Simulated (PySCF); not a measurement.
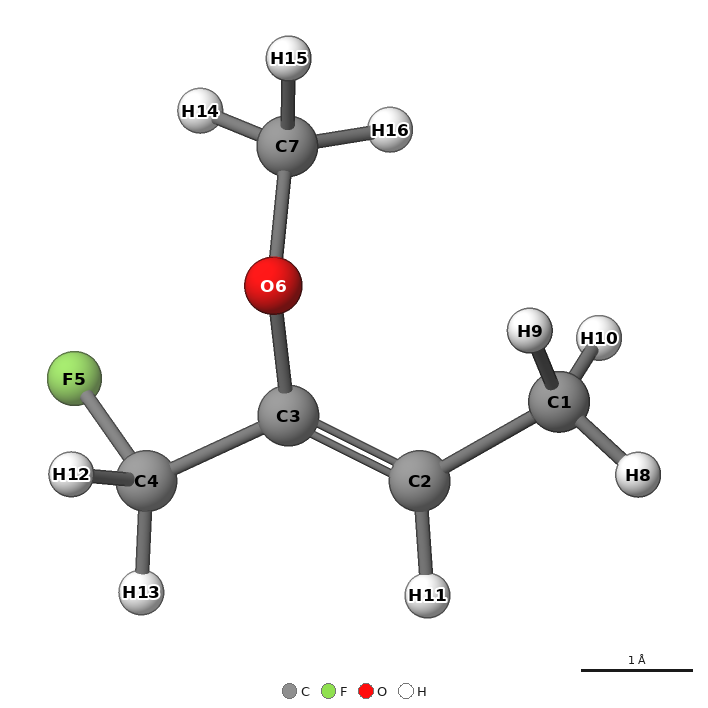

Geometry: a frame of a GFN2-xTB molecular-dynamics simulation, not a minimum.

Question: Describe the coordination of atom 7.

Answer: C7 has 4 neighbours (O6 at 1.40, H14 at 1.08, H15 at 1.14, H16 at 1.12 Å); the arrangement is tetrahedral.

Question: What is the geometry at C1?

Answer: C1 has 4 neighbours (C2 at 1.58, H8 at 1.04, H9 at 1.12, H10 at 1.09 Å); the arrangement is tetrahedral.

Question: What is the geometry at O6?

Answer: O6 has 2 neighbours (C3 at 1.38, C7 at 1.40 Å); the arrangement is bent.

Question: What is the geometry at C3?

Answer: C3 has 3 neighbours (C2 at 1.33, C4 at 1.46, O6 at 1.38 Å); the arrangement is trigonal planar.

Question: What is the dihedral angle C2–C3–C4–F5?

Answer: 130° in size, that is anticlinal.

Timing: the PBE0/pcSseg-1 NMR shielding run behind this (16 atoms in its input) took 49 s on one thread (processor not recorded).
